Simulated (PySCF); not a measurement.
# C₆H₄F₂: one change and its effect

System: C₆H₄F₂ (metadifluorobenzene), SMILES Fc1cccc(F)c1.
Method of run 1: TDDFT PBE0/aug-cc-pVDZ, vertical, gas phase, core orbitals frozen in the response (PySCF 2.14.0).

The geometry comes from this level: PBE0-D3(BJ)/def2-SVP. Text and figures count atoms from 1; the logs count them from 0 in places.

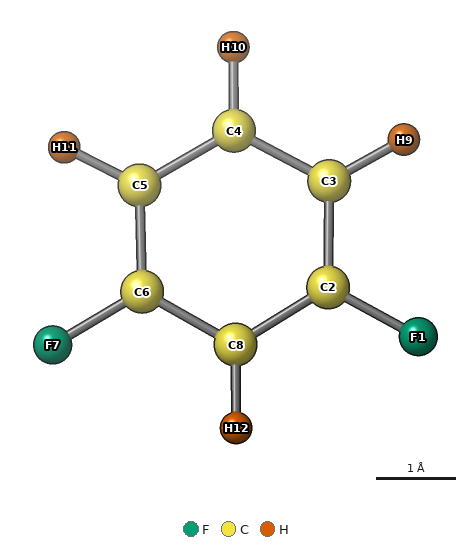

**Figure 1.** The structure as given in the input (ball-and-stick view, seen at a tilt; atoms are numbered from 1 in the order of the input). Bond lengths as drawn: C–C 1.39 Å, C–F 1.33 Å and C–H 1.09 Å.

### The input, run 1
```
{"job": {"kind": "uv", "xc": "PBE0", "basis": "aug-cc-pVDZ"}, "charge": 0, "multiplicity": 1}
F     -1.686007    -1.999592    -0.227673
C     -0.873486    -0.952888    -0.113989
C      0.496588    -1.163657    -0.004636
C      1.332801    -0.055196     0.115401
C      0.815262     1.238431     0.124995
C     -0.560564     1.402526     0.010874
F     -1.069284     2.630879     0.015283
C     -1.426860     0.322165    -0.108659
H      0.884922    -2.182758    -0.014311
H      2.411321    -0.202687     0.202914
H      1.453950     2.117667     0.217445
H     -2.503483     0.469717    -0.195751
```

The first line tells a small driver script what to run in PySCF; the rest is the geometry in Å.

Hardware: 1 CPU thread, shared host.

### Output (run 1)
```
coarse grid: 11168 points
cycle   1  E = -430.2470191883  dE =  1.471e+00  |g| = 5.649e-01  |ddm| = 1.565e+01
cycle   2  E = -430.2081533355  dE =  3.887e-02  |g| = 7.401e-01  |ddm| = 4.062e+00
cycle   3  E = -430.3064023686  dE = -9.825e-02  |g| = 9.135e-02  |ddm| = 1.841e+00
cycle   4  E = -430.3082226409  dE = -1.820e-03  |g| = 3.707e-02  |ddm| = 3.432e-01
cycle   5  E = -430.3085766999  dE = -3.541e-04  |g| = 1.015e-02  |ddm| = 1.202e-01
cycle   6  E = -430.3086007539  dE = -2.405e-05  |g| = 3.323e-03  |ddm| = 4.087e-02
cycle   7  E = -430.3086034185  dE = -2.665e-06  |g| = 9.426e-04  |ddm| = 1.020e-02
final grid: 111944 points
cycle   8  E = -430.3153182142  dE = -3.274e-05  |g| = 8.130e-03  |ddm| = 4.655e-01
cycle   9  E = -430.3153032425  dE =  1.497e-05  |g| = 1.223e-02  |ddm| = 6.883e-02
cycle  10  E = -430.3153334544  dE = -3.021e-05  |g| = 1.054e-03  |ddm| = 2.927e-02
cycle  11  E = -430.3153336840  dE = -2.296e-07  |g| = 2.068e-04  |ddm| = 4.662e-03
cycle  12  E = -430.3153336919  dE = -7.930e-09  |g| = 9.086e-05  |ddm| = 9.364e-04
cycle  13  E = -430.3153336939  dE = -1.953e-09  |g| = 3.627e-05  |ddm| = 3.472e-04
cycle  14  E = -430.3153336943  dE = -3.650e-10  |g| = 3.567e-06  |ddm| = 1.288e-04
converged SCF energy = -430.3153336943

Static polarisability (au): isotropic 69.235, principal 43.013 81.019 83.674

Singlet excitations
state   eV       nm        f      main configurations
  1   5.3732    230.7   0.01410   H->L 0.69, H-1->L+1 0.30
  2   6.1339    202.1   0.00000   H->L+1 0.50, H-1->L 0.49
  3   6.3546    195.1   0.00000   H->L+2 0.98
  4   6.7338    184.1   0.00473   H-1->L+2 0.97
  5   6.7731    183.1   0.00001   H->L+3 0.92
  6   6.9196    179.2   0.51914   H-1->L 0.47, H->L+1 0.46
  7   6.9740    177.8   0.01702   H->L+4 0.96
  8   7.0730    175.3   0.55097   H-1->L+1 0.66, H->L 0.28
  9   7.1155    174.2   0.01200   H-1->L+3 0.93
 10   7.3469    168.8   0.00000   H->L+5 0.82, H->L+7 0.11

Triplet excitations (Tamm-Dancoff, eV): 4.1153 4.5212 4.7594 5.3244
```

For run 2 the input was changed thus:
```diff
-"basis": "aug-cc-pVDZ"
+"basis": "def2-TZVP"
```

What does this change do to the results?

The total energy of run 2 is 72.4 kcal/mol lower, which measures the change of settings and not a stability. The LUMO goes from −0.72 to −0.65 eV. The lowest excitation goes from 5.37 to 5.41 eV. The strongest computed line goes from 7.07 to 7.17 eV (the strongest in each run, whichever transition that is). The number of SCF iterations is the same. The basis functions go from 220 to 272.

### Output (run 2)
```
coarse grid: 11168 points
cycle   1  E = -430.3704684897  dE =  1.436e+00  |g| = 6.275e-01  |ddm| = 7.394e+00
cycle   2  E = -430.3255828641  dE =  4.489e-02  |g| = 8.307e-01  |ddm| = 2.117e+00
cycle   3  E = -430.4369349301  dE = -1.114e-01  |g| = 9.944e-02  |ddm| = 1.293e+00
cycle   4  E = -430.4388467841  dE = -1.912e-03  |g| = 4.528e-02  |ddm| = 1.071e-01
cycle   5  E = -430.4393534500  dE = -5.067e-04  |g| = 1.170e-02  |ddm| = 3.771e-02
cycle   6  E = -430.4393843638  dE = -3.091e-05  |g| = 3.667e-03  |ddm| = 1.061e-02
cycle   7  E = -430.4393874719  dE = -3.108e-06  |g| = 1.032e-03  |ddm| = 5.081e-03
final grid: 111944 points
cycle   8  E = -430.4307586635  dE = -7.036e-05  |g| = 6.847e-03  |ddm| = 7.682e-02
cycle   9  E = -430.4307508686  dE =  7.795e-06  |g| = 9.397e-03  |ddm| = 1.199e-02
cycle  10  E = -430.4307690574  dE = -1.819e-05  |g| = 1.306e-03  |ddm| = 1.110e-02
cycle  11  E = -430.4307693229  dE = -2.655e-07  |g| = 2.892e-04  |ddm| = 2.781e-03
cycle  12  E = -430.4307693385  dE = -1.559e-08  |g| = 1.151e-04  |ddm| = 4.352e-04
cycle  13  E = -430.4307693415  dE = -3.066e-09  |g| = 4.417e-05  |ddm| = 1.169e-04
cycle  14  E = -430.4307693420  dE = -4.970e-10  |g| = 4.151e-06  |ddm| = 3.293e-05
converged SCF energy = -430.4307693420

Static polarisability (au): isotropic 65.673, principal 38.462 77.985 80.572

Singlet excitations
state   eV       nm        f      main configurations
  1   5.4055    229.4   0.01639   H->L 0.69, H-1->L+1 0.31
  2   6.1765    200.7   0.00001   H-1->L 0.50, H->L+1 0.49
  3   7.0463    176.0   0.52662   H->L+1 0.49, H-1->L 0.47
  4   7.1717    172.9   0.56205   H-1->L+1 0.67, H->L 0.29
  5   7.3682    168.3   0.00003   H->L+2 0.98
  6   7.7364    160.3   0.00411   H-1->L+2 0.97
  7   8.0795    153.5   0.00271   H-2->L 0.98
  8   8.3424    148.6   0.00000   H-2->L+1 0.90, H-4->L 0.08
  9   8.4703    146.4   0.00000   H->L+4 0.94
 10   8.5743    144.6   0.00000   H-4->L 0.84

Triplet excitations (Tamm-Dancoff, eV): 4.1214 4.5269 4.7741 5.3474
```

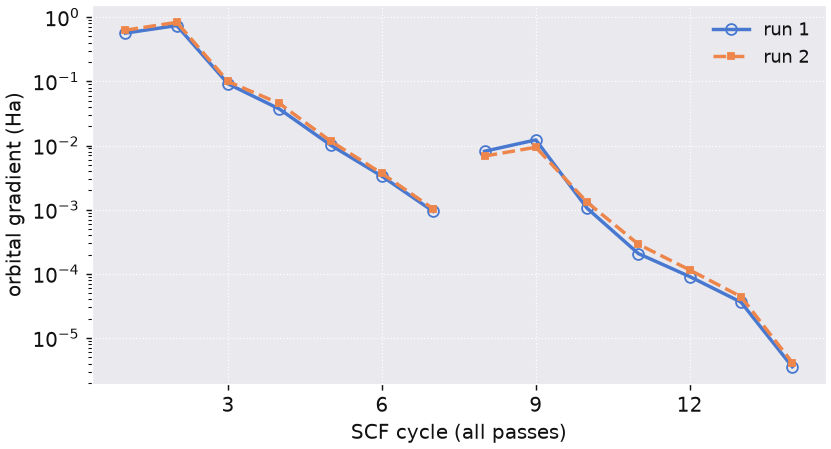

**Figure 2.** Convergence of the two runs: orbital gradient against the SCF cycle. A break in a curve parts two SCF passes (coarse and final grid). Run 1 takes 14 cycles in all, and run 2 takes 14.

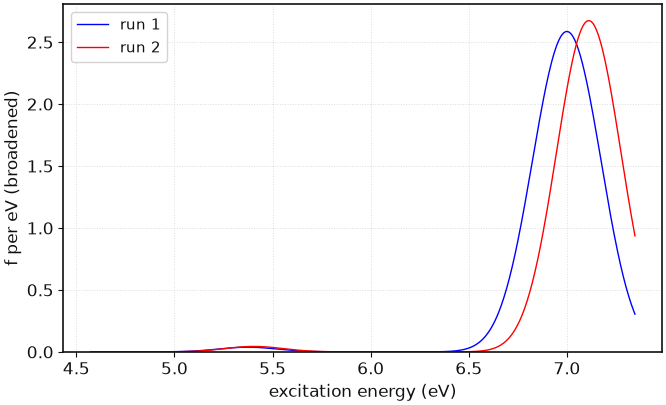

**Figure 3.** Absorption of the two runs from their computed states, each broadened by a Gaussian of 0.35 eV full width; the range ends where the shorter list of states ends.

### The two runs side by side

```csv
quantity,run 1,run 2
outcome,converged,converged
total energy (hartree),−430.315334,−430.430769
HOMO (eV),−7.33,−7.31
LUMO (eV),−0.72,−0.65
dipole moment (D),1.40,1.37
lowest excitation (eV),5.37,5.41
SCF iterations,14,14
strongest computed line (eV),7.07,7.17
basis functions,220,272
wall time (shared host),49 s,62 s
```
